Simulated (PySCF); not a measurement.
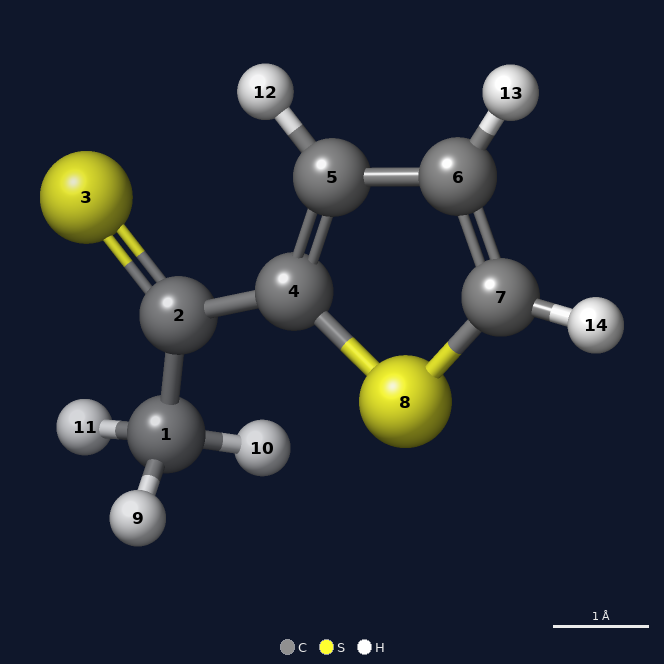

The atoms are numbered. Geometry: a frame of a GFN2-xTB molecular-dynamics simulation, not a minimum.

List the bonds and their lengths.

| bond | length (Å) | order |
| --- | --- | --- |
| C1–C2 | 1.434 | single |
| C1–H9 | 1.110 | single |
| C1–H10 | 1.110 | single |
| C1–H11 | 1.127 | single |
| C2–S3 | 1.601 | double |
| C2–C4 | 1.519 | single |
| C4–C5 | 1.400 | aromatic |
| C4–S8 | 1.706 | aromatic |
| C5–C6 | 1.450 | aromatic |
| C5–H12 | 1.154 | single |
| C6–C7 | 1.361 | aromatic |
| C6–H13 | 1.084 | single |
| C7–S8 | 1.661 | aromatic |
| C7–H14 | 1.108 | single |

The PBE0/pcSseg-1 NMR shielding run behind this (14 atoms in its input) needed 58 s (wall time) on one thread (processor not recorded).
